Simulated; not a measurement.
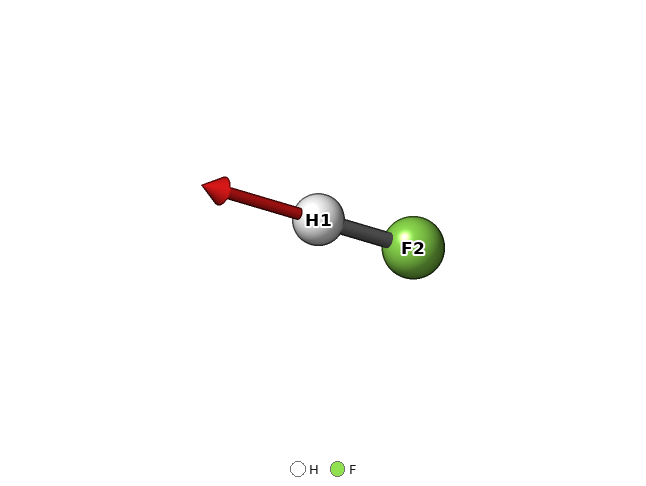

The arrows show one normal mode. Harmonic vibrations computed with RKS PBE0-D4/def2-TZVP at a stationary point of the same level.

> Describe the motion.

Mostly F–H stretching.

> Estimate its harmonic wavenumber.

4153 cm⁻¹; it is mode 1 of 1 counted from the lowest.

The PBE0-D4/def2-TZVP vibrational analysis behind this (2 atoms in its input) took 0.91 s of wall time on 4 threads of AMD EPYC 7R13. The host was shared, so the time is rough. The program was a development build.
